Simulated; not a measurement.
## Electronic structure of BH$_{6}$NOSi (SMILES OBN[SiH3]) in real space

| atom | x (Å) | y (Å) | z (Å) |
| --- | --- | --- | --- |
| O | -1.3284 | 0.9304 | -0.7687 |
| B | 0.0274 | 1.1112 | -0.7192 |
| N | 0.7798 | 0.1543 | -0.0083 |
| Si | 0.1359 | -1.2395 | 0.8137 |
| H | -1.7854 | 1.6104 | -1.2636 |
| H | 0.5541 | 2.0468 | -1.2583 |
| H | 1.7768 | 0.2911 | 0.0253 |
| H | -0.5551 | -2.1589 | -0.1251 |
| H | -0.8163 | -0.8519 | 1.8846 |
| H | 1.2942 | -1.9451 | 1.4226 |

Geometry: PBE0-D4/def2-TZVP.

Method: RKS PBE0-D4/def2-TZVPP.

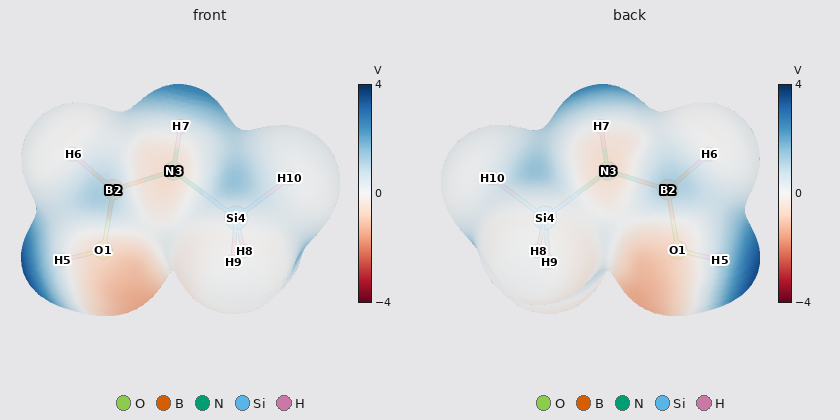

Figure 1. The electrostatic potential painted on the density surface at 0.004 e/bohr³, seen from the front and from behind; the colour scale runs from red (negative) to blue (positive).

> Where is the surface potential most negative and most positive?

The most negative region (about −1.4 V, or −32 kcal/mol for a unit charge) lies over O1, the most positive (about +3.5 V, or +81 kcal/mol for a unit charge) over H5. O1 is a likely acceptor of a hydrogen bond.

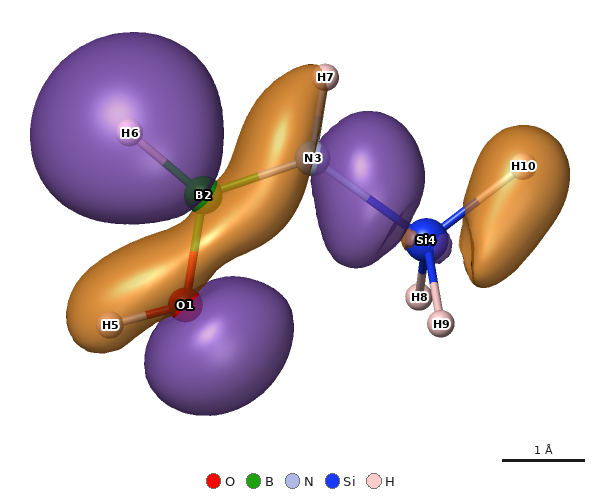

Figure 2. The HOMO−1 at ±0.08 Å⁻³ᐟ² (orange and purple are the two phases), seen across its widest extent.

> What is the character of this orbital?

Its weight (Hirshfeld) is mainly on H6 (about 25 %), O1 (about 25 %), B2 (about 20 %) and N3 (about 10 %). Its energy is −9.15 eV.

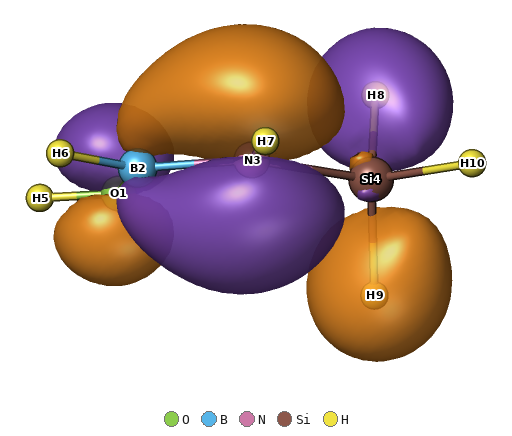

Figure 3. The HOMO at ±0.1 Å⁻³ᐟ² (orange and purple are the two phases), seen from one side.

> Describe this orbital and give its energy.

It lies mainly on N3 (about 50 %), Si4 (about 15 %), O1 (about 10 %), B2 (about 10 %), H8 (about 5 %) and H9 (about 5 %). Its energy is −7.85 eV.

Time and hardware: the PBE0-D4/def2-TZVPP single point behind this (10 atoms in its input) took 1.9 s (wall time) on 2 threads of Intel Xeon 6975P-C. The command was `dft run in.yaml --threads 2 --pin off --events-out ev --progress --plain --max-ram 4352MiB`. The host was shared with other jobs. The program was a development build.
